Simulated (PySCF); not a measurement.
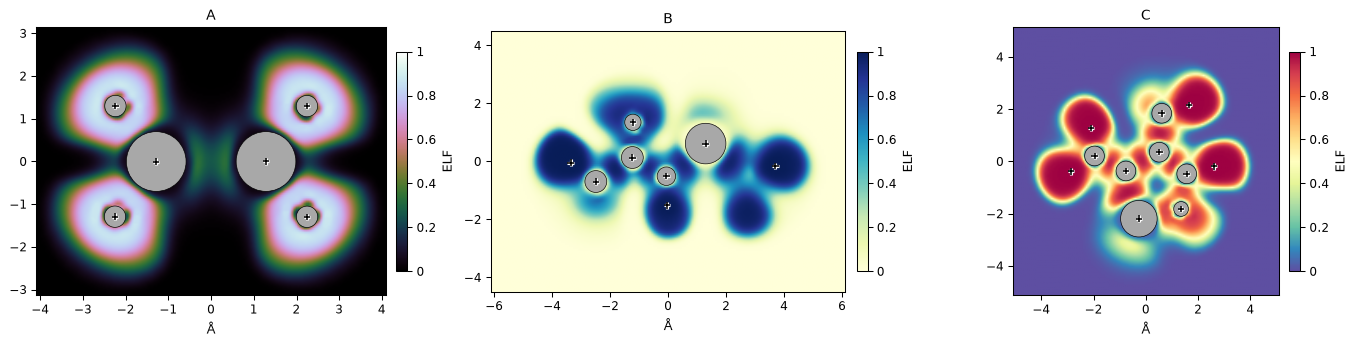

The electron localisation function of 3 systems, each on a plane through atoms (crosses mark nuclei in the plane; grey discs cover the cores).

All numbers below come from PBE0/pcSseg-1, SCF density, gas phase, non-relativistic in PySCF.

System 1: C$_{5}$H$_{8}$OSi (SMILES C=C1[SiH2]OC=C1C), the plane of atoms C2, C6 and C5. Geometry: GFN2-xTB.

| atom | x (Å) | y (Å) | z (Å) |
| --- | --- | --- | --- |
| C | 0.4648 | 1.8653 | 0.2970 |
| C | 0.5475 | 0.5451 | 0.1405 |
| Si | 2.0437 | -0.6130 | 0.1967 |
| O | 1.1032 | -1.9470 | -0.0932 |
| C | -0.2128 | -1.6239 | -0.2320 |
| C | -0.5845 | -0.3447 | -0.1237 |
| C | -1.9886 | 0.1449 | -0.2542 |
| H | -0.4718 | 2.3983 | 0.2394 |
| H | 1.3397 | 2.4632 | 0.4887 |
| H | 2.9858 | -0.4718 | -0.9075 |
| H | 2.6577 | -0.7639 | 1.5109 |
| H | -0.8575 | -2.4669 | -0.4248 |
| H | -2.0663 | 0.8615 | -1.0714 |
| H | -2.6639 | -0.6840 | -0.4504 |
| H | -2.3014 | 0.6448 | 0.6621 |

System 2: C$_{2}$H$_{4}$F$_{4}$Si$_{2}$, the plane of atoms F6, Si5 and F7. Geometry: PBE0-D3(BJ)/def2-SVP.

```xyz
12

Si   -1.2535   -0.1923   -0.1476
F    -2.4215    0.8892    0.1121
F    -1.9712   -1.5521   -0.6358
C    -0.0851   -0.4217    1.3010
Si    1.2731    0.1784    0.1559
F     2.4363   -0.9079   -0.1080
F     1.9987    1.5335    0.6454
C     0.1040    0.4109   -1.2918
H     0.0236   -1.4593    1.6539
H    -0.2849    0.2236    2.1708
H     0.3041   -0.2340   -2.1620
H    -0.0082    1.4488   -1.6429
```

System 3: C$_{4}$H$_{11}$NOSi$_{2}$ (SMILES CC(=O)N[SiH]1C[SiH2]C1), the plane of atoms C2, C1 and H11. Geometry: GFN2-xTB.

```xyz
19

C     3.2776    0.1087    0.6575
C     1.9730   -0.4206    0.1195
O     1.7309   -1.6024   -0.0429
N     1.0201    0.4692   -0.2019
Si   -0.4283   -0.3296   -0.8032
C    -1.7944    1.0115   -0.9261
Si   -2.7427    0.2635    0.5584
C    -1.4538   -1.1576    0.5790
H     3.0952    0.7541    1.5145
H     3.7803    0.6907   -0.1131
H     3.9141   -0.7204    0.9531
H     1.1793    1.4555   -0.0859
H    -0.0929   -1.0271   -2.0389
H    -1.4867    2.0473   -0.8168
H    -2.3457    0.9496   -1.8591
H    -2.7268    1.1072    1.7581
H    -4.1158   -0.1553    0.2708
H    -0.9315   -1.3134    1.5185
H    -1.8619   -2.1215    0.2910
```

### Which map belongs to which system?

Panel A is system 2, C$_{2}$H$_{4}$F$_{4}$Si$_{2}$: the plane holds Si and F. Si–F (1.61 Å): the ELF peaks at about 0.85 in the valence shell of F, 0.5 Å from its nucleus, and is about 0.50 at the midpoint. Panel B is system 3, C$_{4}$H$_{11}$NOSi$_{2}$: the plane holds C, O, N, Si and H. C–O (1.22 Å): the ELF peaks at about 0.85 between the atoms; a short, multiple covalent bond. Panel C is system 1, C$_{5}$H$_{8}$OSi: the plane holds C, Si, O and H. C–C (1.33 Å): the ELF peaks at about 0.95 between the atoms (a short, multiple covalent bond).

Timing: 3 timed runs behind this (PBE0/pcSseg-1 NMR shielding; inputs of 12 to 19 atoms) took 17 to 33 s of wall time each, on one thread of AMD EPYC 7R43 or AMD EPYC 9R45. The hosts were shared with other jobs.
